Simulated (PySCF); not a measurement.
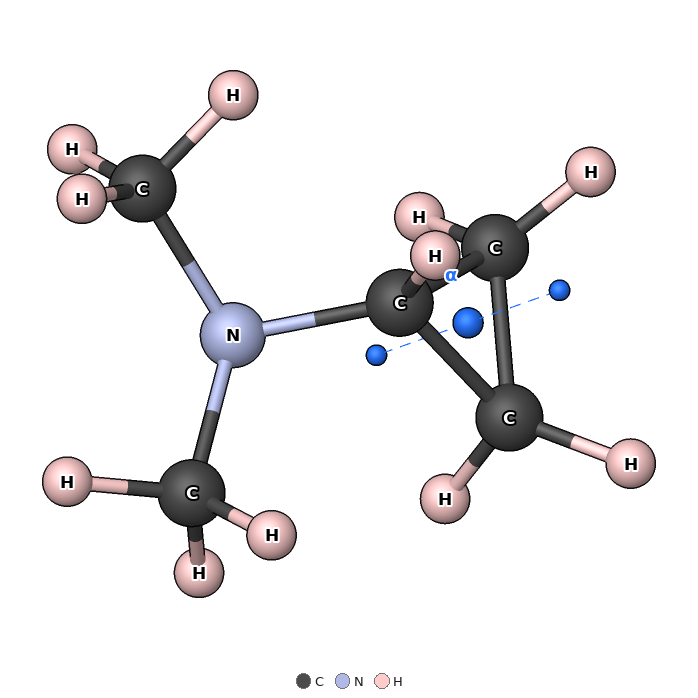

The small points mark where nucleus-independent chemical shifts (NICS) were computed: at the centre of each lettered ring and 1 Å above and below it. Geometry: a frame of a GFN2-xTB molecular-dynamics simulation, not a minimum. Method: GIAO PBE0/pcSseg-1 NMR shielding, non-relativistic, gas phase (PySCF 2.14.0).

Give NICS(0), NICS(1) and the out-of-plane component NICS(1)zz for each ring (means of the two sides).

```json
{"ring": "α", "members": "C3", "NICS(0)": "−42.2", "NICS(1)": "−8.8", "NICS(1)zz": "−21.0"}
```

Values in ppm.

Timing: the PBE0/pcSseg-1 NMR shielding run behind this (17 atoms in its input) took 12 s of wall time on one thread (processor not recorded).
